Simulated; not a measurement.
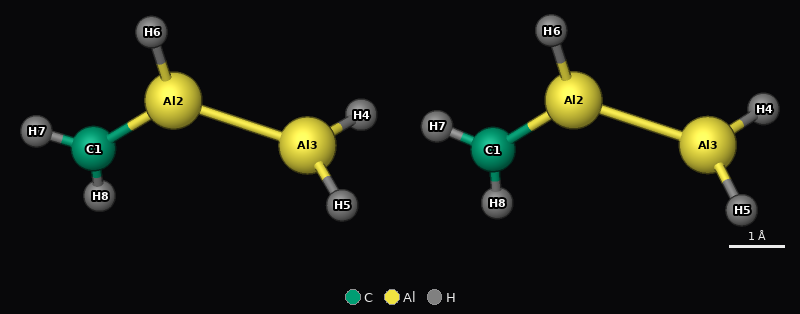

Two geometries of CH5Al2 (multiplicity 2), drawn at one scale. One is the start of a relaxation, the other its converged end. Style: ball-and-stick. Shown at a tilt.

The calculation used UKS PBE0-D4/def2-TZVP. (force threshold 0.005 eV/Å; at most 200 steps)

Which of the two is the end point?

Answer. The left one is the relaxed one. The atom that moves furthest after the best rigid fit is H8 (0.21 Å). Largest moves by element: H 0.21 Å, C 0.03 Å, Al 0.01 Å. Among the contacts that change: C1–H7 1.109 → 1.090 Å, C1–Al2 1.951 → 1.934 Å, Al2–H6 1.611 → 1.597 Å. The energy falls by 2.09 kJ/mol in 11 accepted moves (12 points after the start). Largest force component: 0.53 eV/Å at the start, 0.003 eV/Å at the end. The line search rejected the trial step at point 11 of the run, counted from 0. The forces were under the threshold at step 5 (counted from 0), but the run went on from there.

Run time: the PBE0-D4/def2-TZVP run behind this (8 atoms in its input) took 47 s (wall time) on 2 threads of Arm Neoverse V2. Launch command: `dft run in.yaml --threads 2 --pin off --events-out ev --progress --plain --max-ram 4352MiB`. The host was shared, and the program was a development build.
